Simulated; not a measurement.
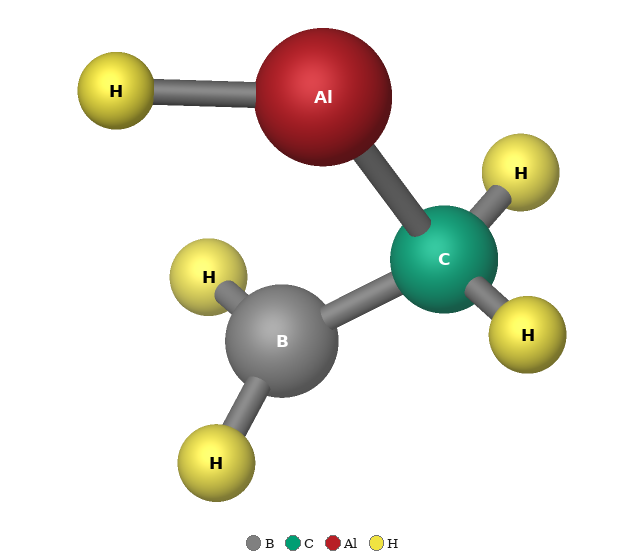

State: neutral, doublet. The computed structure is the end point of a PBE0-D4/def2-TZVP optimisation. No frequency run is at hand to confirm it as a minimum. Properties computed with UKS PBE0-D4/def2-TZVPP.

What does the calculation give?

The species is CH5AlB.
- HOMO energy (Kohn–Sham orbital): −5.77 eV
- ⟨S²⟩ of the determinant: 0.754
- dispersion correction: −10.9 kJ/mol

A run of the PBE0-D4/def2-TZVPP calculation behind this (8 atoms in its input) took 7 s (wall time) on 2 threads of Arm Neoverse N1. The host was shared with other jobs. The program was a development build.
